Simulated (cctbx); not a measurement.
# What bonding does to the structure factors of KBr

KBr in the cubic space group Fm3̄m, with a = 6.694 Å. Static structure factors of the conventional cell, from a PBE density from GPAW (a 450 eV cutoff and 5 × 5 × 5 k-points), are set against those of free spherical atoms at the same places. The geometry is the one relaxed with PBE. The right panel gives the relative changes of the structure factors for X-rays and for electrons, without the weakest reflections.

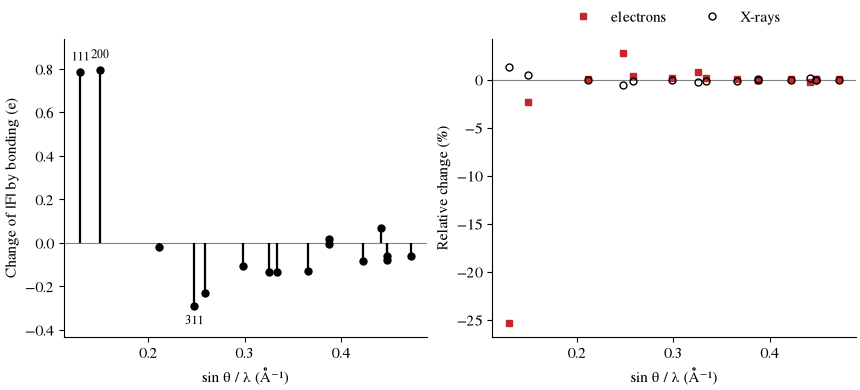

Among the reflections shown the largest change is on 200: |F| goes from 181.60 to 182.40 e, a change of +0.4 %. Past 0.30 Å⁻¹ no reflection shown changes by more than 0.14 e. Bonding rearranges the outer electrons, which are spread out and therefore scatter to small angles alone. Electrons feel the nuclei and the electrons together, and at low angles the two nearly cancel, so the same change of density weighs more: for electrons the structure factor of 111 changes by −25.4 %, for X-rays by 1.3 %.

| reflection | d (Å) | free atoms (e) | crystal (e) | change (e) |
| --- | --- | --- | --- | --- |
| 111 | 3.865 | 60.89 | 61.68 | 0.787 |
| 200 | 3.347 | 181.60 | 182.40 | 0.797 |
| 220 | 2.367 | 162.64 | 162.62 | −0.018 |
| 311 | 2.018 | 53.65 | 53.36 | −0.292 |
| 222 | 1.932 | 149.47 | 149.24 | −0.230 |
| 400 | 1.673 | 139.65 | 139.55 | −0.106 |
| 331 | 1.536 | 50.38 | 50.25 | −0.132 |
| 420 | 1.497 | 131.97 | 131.83 | −0.136 |

Values given without a source come from calculations.

Measured cost of this study's runs, whether or not they are used above (KBr), on shared hosts:

| program | run | level | atoms | k-mesh | cutoff | hardware | wall time |
| --- | --- | --- | --- | --- | --- | --- | --- |
| GPAW | SCF and density | PBE | 2 | 5×5×5 | 450 eV | 4 MPI ranks of Arm Neoverse N1 | 7.7 s |
| cctbx | structure factors | – | – | – | – | 1 thread of Arm Neoverse N1 | 0.47 s |

Each time is that of one step. Some steps read the files of earlier runs, which need not all be listed here.
